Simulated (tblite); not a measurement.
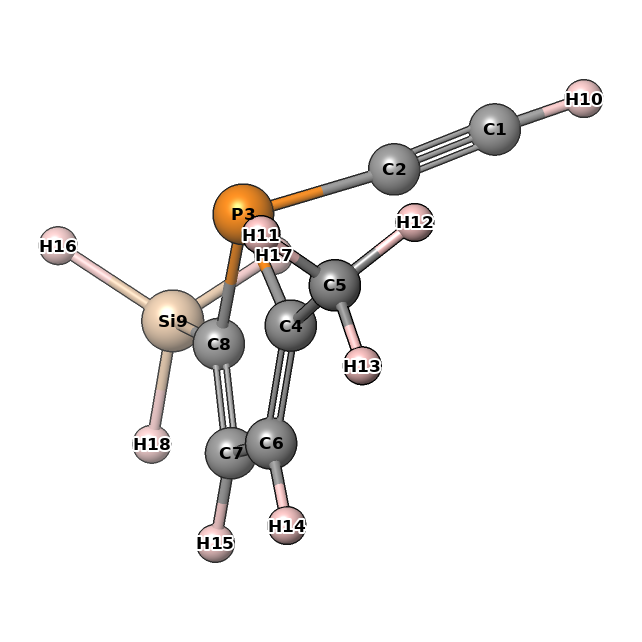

Si9 lies behind C8. The molecule seen a little off the C8–Si9 bond, C8 in front. Depth is shown by fading: the farther an atom, the more it takes the colour of the background. The computed structure is the end point of a GFN2-xTB optimisation. A GFN2-xTB frequency run at this geometry shows a minimum.

What is the torsion angle P3–C8–Si9–H16? The sign is positive where the front bond must turn clockwise to cover the back bond.

Answer. −55°, synclinal (gauche).

Timing: the GFN2-xTB harmonic vibrations run behind this (18 atoms in its input) needed 0.86 s (wall time) on one thread of Arm Neoverse V1, with a peak memory of 0.18 GiB. The host was shared with other jobs.
